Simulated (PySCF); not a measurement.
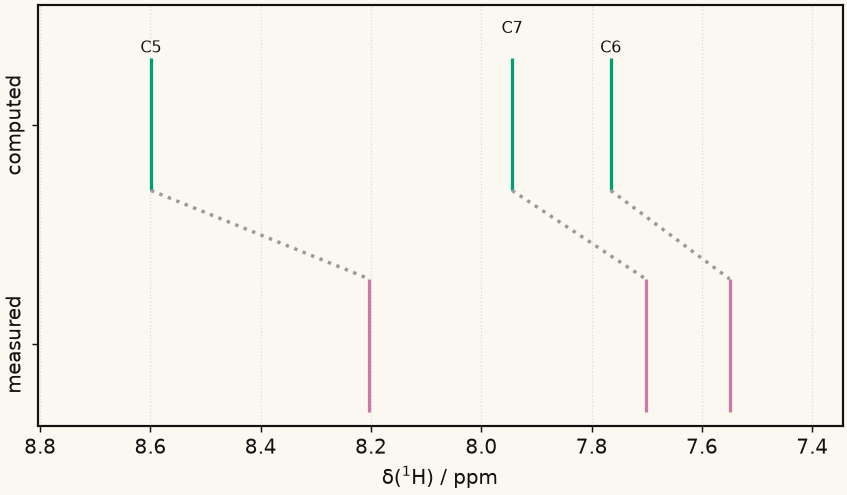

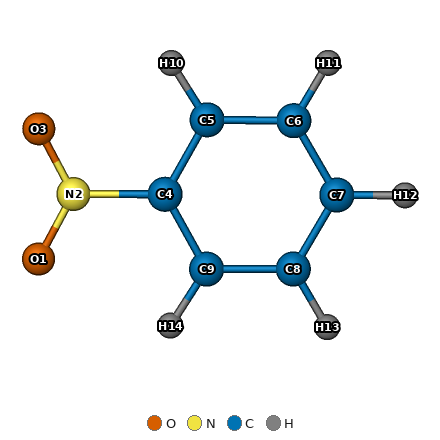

¹H shifts of C₆H₅NO₂, SMILES O=[N+]([O-])c1ccccc1 against TMS: GIAO PBE0/pcSseg-1 (IEF-PCM cyclohexane) (PySCF 2.14.0) for one gas-phase conformer (PBE0-D3(BJ)/def2-SVP, like atoms averaged; labels name one atom bearing the H of each set) above, published measurements (CH2Cl2) below; dotted lines join the same nuclei. Only nuclei with a measured value are shown, one named for each set of like atoms.

Is the order of the signals reproduced?

Answer. Yes, no dotted lines cross.

Give the values.

Answer.
| nucleus | computed | measured |
| --- | --- | --- |
| H on C5 | 8.60 | 8.20 |
| H on C7 | 7.94 | 7.70 |
| H on C6 | 7.77 | 7.55 |

Run time: the PBE0/pcSseg-1 NMR shielding run behind this (14 atoms in its input) took 36 s on one thread of Intel Xeon Platinum 8488C, with a peak memory of 1.2 GiB. The host was shared with other jobs, which can slow a run.
